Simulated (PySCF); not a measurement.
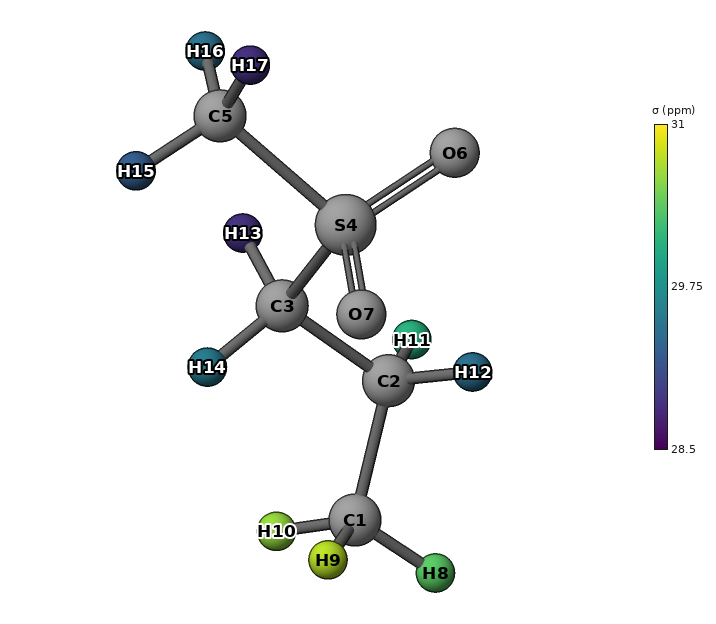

Atoms are coloured by their isotropic NMR shieldings (H only, the others grey). Geometry: an image of a reaction path computed with GFN2-xTB, not a minimum. Level of theory: GIAO PBE0/pcSseg-1 NMR shielding, non-relativistic, gas phase (PySCF 2.14.0).

Give the isotropic NMR shieldings of the H atoms atom by atom.

```tsv
atom	σ (ppm)
H8	30.36
H9	30.73
H10	30.60
H11	30.08
H12	29.41
H13	28.87
H14	29.54
H15	29.25
H16	29.43
H17	28.85
```

Cost: the PBE0/pcSseg-1 NMR shielding run behind this (17 atoms in its input) took 56 s of wall time on one thread of Intel Xeon at 2.5 GHz, with a peak memory of 0.82 GiB. The host was shared, so the time is rough.
